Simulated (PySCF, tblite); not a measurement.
# C₇H₉BrOSi: geometry, infrared bands and NMR shifts

Wanted: the infrared bands and NMR shifts of C₇H₉BrOSi (`Br[Si@@H](c1ccco1)C1CC1`), by calculation.

Computed with tblite 0.8.0 and PySCF 2.14.0, with density-fitted response routines of our own, on a single molecule in the gas phase. Atoms count from 0, in the outputs and in this text.

## Step 1: Starting geometry

19 atoms, charge 0, multiplicity 1; geometry from: force field or distance geometry start.

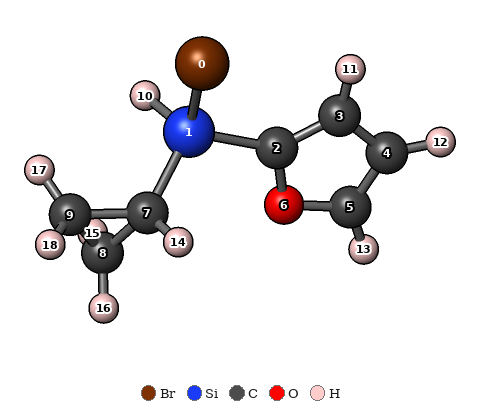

As it starts; bromine brown, silicon blue, carbon dark grey, oxygen red, hydrogen pink, atoms numbered.

## Step 2: Optimising the geometry with GFN2-xTB

Job settings and geometry (Å):

```
{"job": {"kind": "relax", "xc": "GFN2-xTB", "basis": "xTB"}, "charge": 0, "multiplicity": 1}
Br    -0.644600    -0.721300     3.006100
Si    -0.495500     0.290700     1.020800
C      1.298700     0.186500     0.470200
C      2.503500    -0.015900     1.104200
C      3.521400     0.014900     0.138500
C      2.884000     0.252100    -1.064800
O      1.551600     0.363100    -0.880200
C     -1.638900    -0.603200    -0.156600
C     -2.260600     0.154200    -1.299600
C     -3.121900    -0.289400    -0.139600
H     -0.907400     1.703300     1.191600
H      2.630800    -0.194300     2.176200
H      4.580700    -0.109800     0.286400
H      3.234100     0.365200    -2.084500
H     -1.357100    -1.626000    -0.344300
H     -2.080800     1.221700    -1.399000
H     -2.386100    -0.354500    -2.245200
H     -3.506400     0.471900     0.520300
H     -3.815300    -1.099900    -0.307800
```

On the command line:

```
$ OMP_NUM_THREADS=1 python probes_run.py task.json out
```

This one command runs all jobs of the session in turn.

What it wrote:

```text
step      E/eV     max force
  0    -801.60706    1.061
  1    -801.65388    0.474
  2    -801.66765    0.298
  3    -801.67658    0.190
  4    -801.67979    0.166
  5    -801.68307    0.132
  6    -801.68553    0.142
  7    -801.68729    0.104
  8    -801.68863    0.097
  9    -801.68975    0.092
 10    -801.69055    0.074
 11    -801.69111    0.054
 12    -801.69162    0.051
 13    -801.69220    0.054
 14    -801.69280    0.076
 15    -801.69327    0.067
 16    -801.69359    0.038
 17    -801.69382    0.039
 18    -801.69402    0.038
 19    -801.69418    0.033
 20    -801.69429    0.024
 21    -801.69437    0.017
 22    -801.69443    0.024
 23    -801.69449    0.024
 24    -801.69456    0.019
 25    -801.69464    0.022
 26    -801.69472    0.019
 27    -801.69478    0.016
 28    -801.69483    0.016
 29    -801.69488    0.016
 30    -801.69493    0.017
 31    -801.69497    0.019
 32    -801.69501    0.013
 33    -801.69506    0.018
 34    -801.69511    0.018
 35    -801.69516    0.017
 36    -801.69521    0.015
 37    -801.69523    0.011
 38    -801.69526    0.014
 39    -801.69529    0.016
 40    -801.69531    0.012
 41    -801.69533    0.010
 42    -801.69535    0.009
```

Along the way: (not every step is listed)

| step | energy from step 0 (eV) | largest force (eV/Å) |
| --- | --- | --- |
| 0 | 0.0000 | 1.0613 |
| 1 | -0.0468 | 0.4740 |
| 2 | -0.0606 | 0.2983 |
| 3 | -0.0695 | 0.1899 |
| 4 | -0.0727 | 0.1660 |
| 5 | -0.0760 | 0.1324 |
| 6 | -0.0785 | 0.1421 |
| 7 | -0.0802 | 0.1045 |
| 8 | -0.0816 | 0.0966 |
| 10 | -0.0835 | 0.0736 |
| 12 | -0.0846 | 0.0506 |
| 14 | -0.0857 | 0.0763 |
| 16 | -0.0865 | 0.0383 |
| 18 | -0.0870 | 0.0384 |
| 20 | -0.0872 | 0.0238 |
| 22 | -0.0874 | 0.0242 |
| 24 | -0.0875 | 0.0187 |
| 26 | -0.0877 | 0.0192 |
| 28 | -0.0878 | 0.0163 |
| 30 | -0.0879 | 0.0170 |
| 32 | -0.0879 | 0.0135 |
| 34 | -0.0880 | 0.0185 |
| 36 | -0.0881 | 0.0154 |
| 37 | -0.0882 | 0.0106 |
| 38 | -0.0882 | 0.0137 |
| 39 | -0.0882 | 0.0159 |
| 40 | -0.0882 | 0.0117 |
| 41 | -0.0883 | 0.0097 |
| 42 | -0.0883 | 0.0095 |

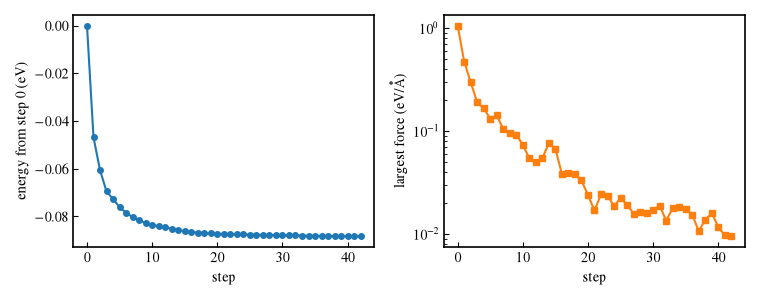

Energy and largest force along the relaxation.

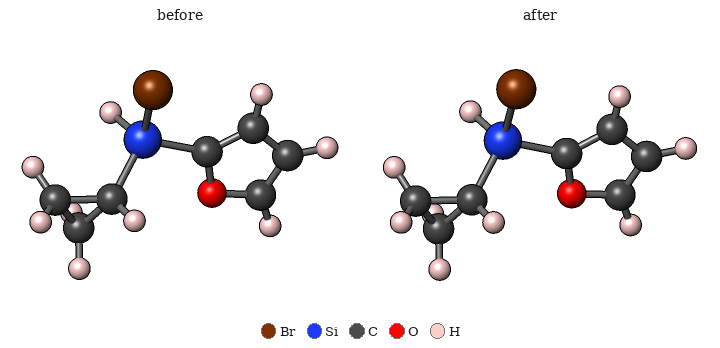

Before and after, at one scale.

Close pairs (by a distance rule), those that changed most:

| bond | before (Å) | after (Å) | change (Å) |
| --- | --- | --- | --- |
| C2–O6 | 1.385 | 1.357 | -0.028 |
| C3–H11 | 1.094 | 1.072 | -0.023 |
| C8–C9 | 1.511 | 1.490 | -0.021 |
| Si1–H10 | 1.481 | 1.461 | -0.020 |
| C4–C5 | 1.382 | 1.362 | -0.020 |
| Si1–C2 | 1.880 | 1.863 | -0.016 |
| C5–O6 | 1.350 | 1.337 | -0.012 |
| C7–C9 | 1.516 | 1.504 | -0.012 |

The final coordinates are the input of the step that follows.

## Step 3: Infrared spectrum with GFN2-xTB

Job settings and geometry (Å):

```
{"job": {"kind": "ir", "xc": "GFN2-xTB", "basis": "xTB"}, "charge": 0, "multiplicity": 1}
Br    -0.526970    -0.658548     3.004467
Si    -0.483439     0.313867     0.997116
C      1.288932     0.190073     0.435176
C      2.463863    -0.035539     1.103072
C      3.490642     0.012378     0.136414
C      2.871825     0.266637    -1.050407
O      1.549709     0.378430    -0.883125
C     -1.638527    -0.601474    -0.159995
C     -2.267929     0.146755    -1.303436
C     -3.109479    -0.286530    -0.152555
H     -0.918770     1.686115     1.245989
H      2.569967    -0.220234     2.153192
H      4.539498    -0.124929     0.300481
H      3.252959     0.379237    -2.046623
H     -1.386728    -1.637671    -0.363051
H     -2.049697     1.199470    -1.409937
H     -2.379722    -0.363958    -2.248183
H     -3.473406     0.467127     0.530739
H     -3.802530    -1.101957    -0.296797
```

What it wrote:

```text
mode    cm-1     km/mol
  1      16.1      0.19
  2      27.3      0.60
  3      63.0      0.84
  4      79.8      4.62
  5      97.9      4.96
  6     201.1     11.92
  7     216.4      7.94
  8     234.7      3.98
  9     271.0      4.63
 10     428.9     40.77
 11     493.8     38.73
 12     584.9      3.09
 13     610.5     25.66
 14     656.3    170.74
 15     667.1    278.79
 16     697.6    121.44
 17     779.0     10.24
 18     806.9      2.18
 19     828.9      5.86
 20     845.7     15.77
 21     856.5      0.34
 22     860.9      0.90
 23     910.4      7.57
 24     958.7      0.17
 25    1000.5     50.25
 26    1028.0     12.96
 27    1045.9     39.62
 28    1073.1      1.38
 29    1077.0      0.18
 30    1096.6     15.66
 31    1101.0      1.02
 32    1119.1      5.16
 33    1154.7      0.10
 34    1193.1     61.12
 35    1221.0      5.78
 36    1241.4      0.10
 37    1348.5     25.08
 38    1368.0      4.47
 39    1433.9     35.63
 40    1452.4      0.09
 41    1492.6      3.22
 42    1553.9     21.93
 43    2276.7    241.34
 44    3015.5     26.32
 45    3077.8      9.90
 46    3082.2     19.67
 47    3087.4     22.76
 48    3100.5     55.77
 49    3163.4      5.76
 50    3177.6     20.85
 51    3190.8     16.67
```

The strongest bands and the atoms that carry them (share of the mass-weighted mode):

| cm⁻¹ | km/mol | atoms |
| --- | --- | --- |
| 429 | 40.8 | Si1 62 %, Br0 12 % |
| 656 | 170.7 | H10 76 % |
| 667 | 278.8 | H10 89 % |
| 698 | 121.4 | Si1 41 %, C7 25 % |
| 1000 | 50.2 | C7 30 %, C8 23 %, C9 22 % |
| 1193 | 61.1 | C2 33 %, O6 17 %, H13 13 %, C3 13 % |
| 2277 | 241.3 | H10 97 % |
| 3100 | 55.8 | H18 35 %, H16 32 %, H17 11 %, H15 11 % |

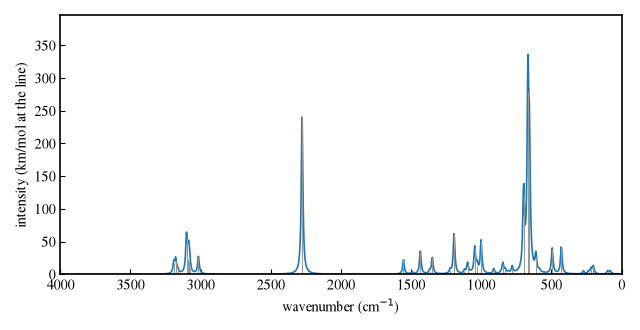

The infrared spectrum from these modes, unscaled. Lines are broadened to a width of 14 cm⁻¹ (Lorentzian).

## Step 4: Shielding tensors: PBE0/pcSseg-1

Same as in step 3 but for these lines:

```diff
@@ -1,2 +1,2 @@
-{"job": {"kind": "ir", "xc": "GFN2-xTB", "basis": "xTB"}, "charge": 0, "multiplicity": 1}
+{"job": {"kind": "nmr", "xc": "PBE0", "basis": "pcSseg-1"}, "charge": 0, "multiplicity": 1}
 Br    -0.526970    -0.658548     3.004467
```

Level: GIAO PBE0/pcSseg-1 NMR shielding, non-relativistic, gas phase.

What it wrote:

```text
coarse grid: 77432 points
cycle   1  E = -3209.8235589133  dE =  5.552e-01  |g| = 8.365e-01  |ddm| = 4.236e+00
cycle   2  E = -3209.8068533970  dE =  1.671e-02  |g| = 6.827e-01  |ddm| = 9.088e-01
cycle   3  E = -3209.8835235343  dE = -7.667e-02  |g| = 2.188e-01  |ddm| = 5.980e-01
cycle   4  E = -3209.8923476496  dE = -8.824e-03  |g| = 5.079e-02  |ddm| = 1.467e-01
cycle   5  E = -3209.8926967207  dE = -3.491e-04  |g| = 1.961e-02  |ddm| = 4.512e-02
cycle   6  E = -3209.8927758594  dE = -7.914e-05  |g| = 5.432e-03  |ddm| = 1.889e-02
cycle   7  E = -3209.8927827449  dE = -6.886e-06  |g| = 1.236e-03  |ddm| = 5.902e-03
final grid: 163016 points
cycle   8  E = -3209.8928052196  dE =  6.113e-07  |g| = 2.013e-03  |ddm| = 3.764e-03
cycle   9  E = -3209.8928027654  dE =  2.454e-06  |g| = 3.707e-03  |ddm| = 5.384e-03
cycle  10  E = -3209.8928062499  dE = -3.485e-06  |g| = 3.686e-04  |ddm| = 3.490e-03
cycle  11  E = -3209.8928062770  dE = -2.709e-08  |g| = 4.167e-05  |ddm| = 2.506e-04
cycle  12  E = -3209.8928062772  dE = -2.642e-10  |g| = 1.101e-05  |ddm| = 3.521e-05
converged SCF energy = -3209.8928062772

GIAO shielding tensors (ppm)
atom      isotropic    diamagn.    paramagn.     s11        s22        s33       span
  0 Br    2704.921    3126.197    -421.276   2550.672   2666.051   2898.039    347.367
  1 Si     348.648     879.686    -531.039    288.875    358.880    398.188    109.313
  2 C       29.363     256.828    -227.466    -39.529     26.221    101.396    140.924
  3 C       54.308     255.071    -200.763    -44.850     49.133    158.640    203.490
  4 C       69.637     260.471    -190.834    -18.579     64.058    163.432    182.011
  5 C       33.076     249.251    -216.175    -44.923     38.779    105.371    150.295
  6 O       20.071     397.587    -377.516   -130.418    -76.073    266.704    397.122
  7 C      184.336     250.761     -66.425    153.189    176.809    223.009     69.821
  8 C      182.396     249.813     -67.417    156.805    178.832    211.551     54.746
  9 C      183.709     256.786     -73.077    155.577    179.313    216.238     60.661
 10 H       26.519      29.308      -2.789     22.714     25.456     31.386      8.672
 11 H       24.192      32.690      -8.499     20.372     22.603     29.599      9.227
 12 H       24.938      30.877      -5.939     22.738     25.627     26.449      3.711
 13 H       23.876      29.548      -5.672     20.630     24.711     26.287      5.657
 14 H       31.505      32.368      -0.863     25.116     28.848     40.552     15.436
 15 H       31.063      31.063      -0.000     25.469     28.325     39.394     13.925
 16 H       30.768      30.078       0.690     25.218     25.708     41.379     16.161
 17 H       31.203      30.971       0.232     25.365     28.598     39.647     14.282
 18 H       30.881      30.075       0.807     25.256     25.889     41.500     16.244
```

Run time: 2 min. Hardware: 1 thread of Arm Neoverse N1, shared host; peak memory 1.1 GiB.

The references, computed at this level on geometries of the same kind, shield at (ppm): 1H TMS 31.72, 13C TMS 186.9, 29Si TMS 349.2, 17O H2O 336.1, 79Br HBr 2622. Their shielding less the atom's gives the shift. The references are single molecules in the gas phase, so shifts against H2O, NH3, PH3, H3PO4 or CFCl3 are not on the usual liquid scales and can be off by tens of ppm.

| atoms | environment | σ (ppm) | δ (ppm) | δ scaled to CDCl3 |
| --- | --- | --- | --- | --- |
| C2 | substituted aromatic carbon next to the ring oxygen | 29.4 | 157.6 | 151.9 |
| C5 | aromatic CH next to the ring oxygen | 33.1 | 153.8 | 148.2 |
| C3 | aromatic CH | 54.3 | 132.6 | 127.5 |
| C4 | aromatic CH | 69.6 | 117.3 | 112.6 |
| C8 | three-membered-ring carbon | 182.4 | 4.5 | 2.5 |
| C9 | three-membered-ring carbon | 183.7 | 3.2 | 1.2 |
| C7 | three-membered-ring carbon | 184.3 | 2.6 | 0.6 |
| H13 | hydrogen on an aromatic CH next to the ring oxygen | 23.88 | 7.84 | 7.50 |
| H11 | hydrogen on an aromatic CH | 24.19 | 7.53 | 7.20 |
| H12 | hydrogen on an aromatic CH | 24.94 | 6.78 | 6.50 |
| H10 | hydrogen on a silicon bonded to 2 C, Br | 26.52 | 5.20 | – |
| H16 | hydrogen on a three-membered-ring carbon | 30.77 | 0.95 | 1.00 |
| H18 | hydrogen on a three-membered-ring carbon | 30.88 | 0.84 | 0.89 |
| H15 | hydrogen on a three-membered-ring carbon | 31.06 | 0.65 | 0.72 |
| H17 | hydrogen on a three-membered-ring carbon | 31.20 | 0.51 | 0.59 |
| H14 | hydrogen on a three-membered-ring carbon | 31.51 | 0.21 | 0.30 |
| Br0 | bromine bonded to Si | 2705 | -83 | – |
| Si1 | silicon bonded to 2 C, Br, H | 348.6 | 0.5 | – |
| O6 | aromatic ring oxygen | 20.1 | 316.0 | – |

The scaled column applies a straight-line fit of computed shieldings to shifts measured in CDCl3, with any fitted terms for Cl, Br or S neighbours (root-mean-square error 0.16 ppm for H, 1.9 ppm for C).

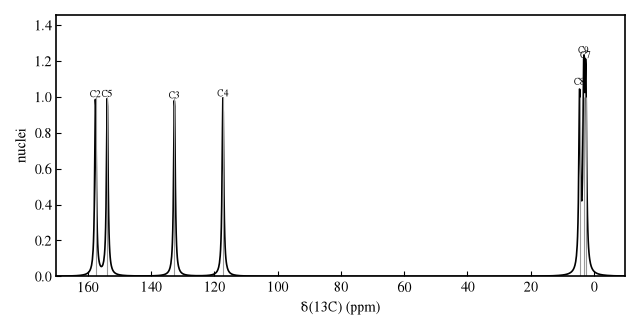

13C lines at the computed shifts, without couplings. Lines are broadened to a width of 0.62 ppm (Lorentzian).

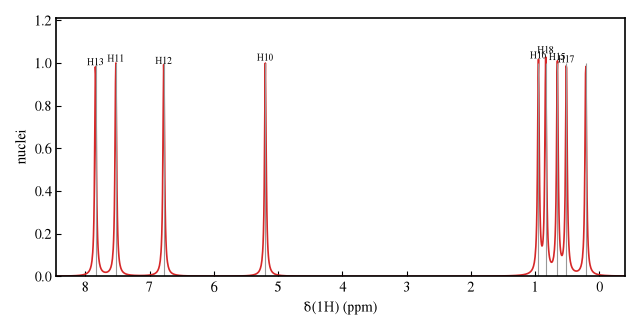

1H lines at the computed shifts, without couplings. Lines are broadened to a width of 0.03 ppm (Lorentzian).

The run also stored atomic charges by several schemes (e):

| atoms | Mulliken | IAO | Hirshfeld | ESP fit |
| --- | --- | --- | --- | --- |
| Br0 | -0.39 | -0.28 | -0.12 | -0.10 |
| Si1 | 0.99 | 0.89 | 0.34 | -0.26 |
| C2 | -0.10 | -0.15 | -0.06 | 0.32 |
| C3 | -0.11 | -0.19 | -0.08 | -0.31 |
| C4 | -0.16 | -0.22 | -0.09 | -0.17 |
| C5 | 0.17 | 0.01 | 0.01 | -0.19 |
| O6 | -0.37 | -0.22 | -0.06 | -0.08 |
| C7 | -0.55 | -0.43 | -0.14 | -0.10 |
| C8 | -0.20 | -0.28 | -0.08 | -0.44 |
| C9 | -0.20 | -0.28 | -0.08 | -0.27 |

Mulliken charges:

Br0 -0.39; Si1 0.99; C2 -0.10; C3 -0.11; C4 -0.16; C5 0.17; O6 -0.37; C7 -0.55; C8 -0.20; C9 -0.20; H10 -0.07; H11 0.09; H12 0.09; H13 0.10; H14 0.16; H15 0.14; H16 0.14; H17 0.14; H18 0.14

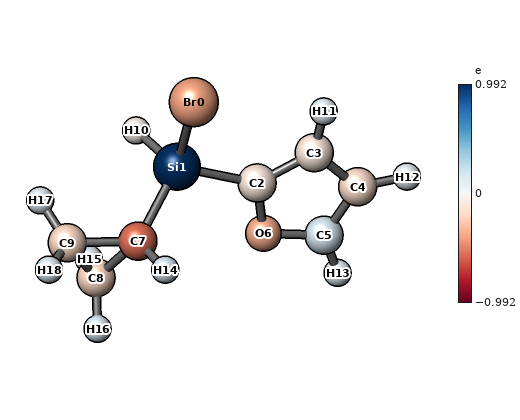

Mulliken charges, as colours on the atoms.

Mayer bond orders: Br0–Si1 0.90, Si1–C2 0.87, C2–C3 1.55, C3–C4 1.28, C4–C5 1.58, C5–O6 1.10, Si1–C7 0.90, C7–C8 0.94, C8–C9 0.97, O6–C2 1.01, C9–C7 0.95.

Ring of atoms C2, C3, C4, C5, O6: NICS(0) -11.8, NICS(1) -10.8, NICS(1)zz -27.3 ppm (means of both faces).

Ring of atoms C7, C8, C9: NICS(0) -44.5, NICS(1) -8.5, NICS(1)zz -22.7 ppm (means of both faces).

In rings of three or four atoms NICS is ruled by the nearby σ bonds, so it says little on aromaticity.

## Step 5: Outcome

```
                                 quantity                                                     value
strongest single infrared mode (GFN2-xTB)                                      667 cm⁻¹, 279 km/mol
             zero-point energy (GFN2-xTB)                                             87.7 kcal/mol
   13C shifts against TMS (PBE0/pcSseg-1)             157.6, 153.8, 132.6, 117.3, 4.5, 3.2, 2.6 ppm
    1H shifts against TMS (PBE0/pcSseg-1)  7.84, 7.53, 6.78, 5.20, 0.95, 0.84, 0.65, 0.51, 0.21 ppm
  79Br shifts against HBr (PBE0/pcSseg-1)                                                   -83 ppm
  29Si shifts against TMS (PBE0/pcSseg-1)                                                   0.5 ppm
   17O shifts against H2O (PBE0/pcSseg-1)                                                 316.0 ppm
```

**Reading.** Relaxing lowered the energy by 0.088 eV in 42 steps; the close pair that moved most is C2–O6, from 1.385 to 1.357 Å. No mode is imaginary among the 51: a minimum at this level. The strongest single mode, at 667 cm⁻¹, moves mainly H10. Unscaled tight-binding wavenumbers are off by several per cent, some by more. Its intensities can rank the bands wrongly. At PBE0/pcSseg-1: Shielding is most anisotropic at O6 (span 397 ppm, paramagnetic term -378 ppm). NICS(1)zz of -27 ppm above the planar ring from C2 marks a diatropic (aromatic) ring current. Spin-orbit coupling is left out, which matters for shieldings and couplings at and beside the heavy atoms.
